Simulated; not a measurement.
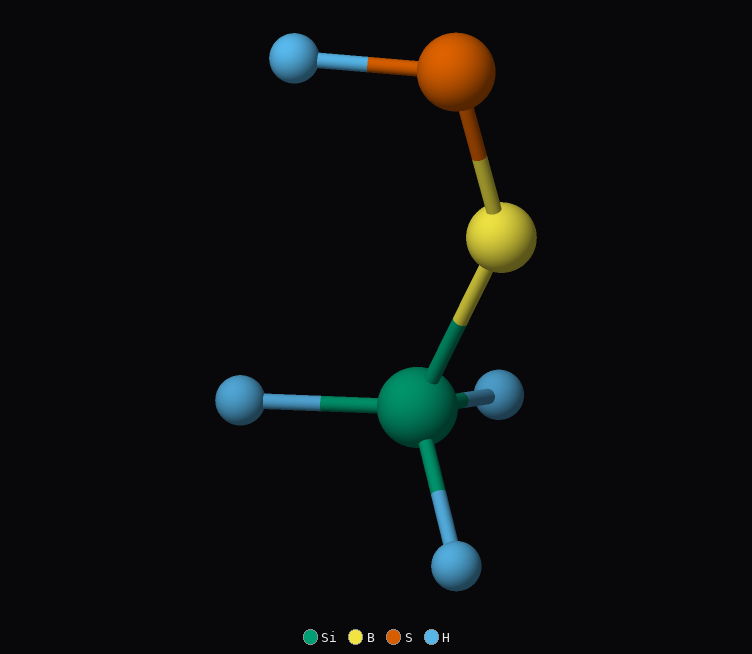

The species is neutral and a spin doublet. The computed structure is the end point of a PBE0-D4/def2-TZVP optimisation. No frequency run is at hand to confirm it as a minimum. Properties computed with UKS r2SCAN-D4/def2-TZVPP.

Predict the main results.

The species is BH4SSi (`[SiH3][B]S`).
- ⟨S²⟩ of the determinant: 0.758
- dispersion correction: −3.2 kJ/mol

Time and hardware: the r2SCAN-D4/def2-TZVPP run behind this (7 atoms in its input) took 6.5 s of wall time on 2 threads of Arm Neoverse V1. The host was shared, so the time is rough. The program was a development build.
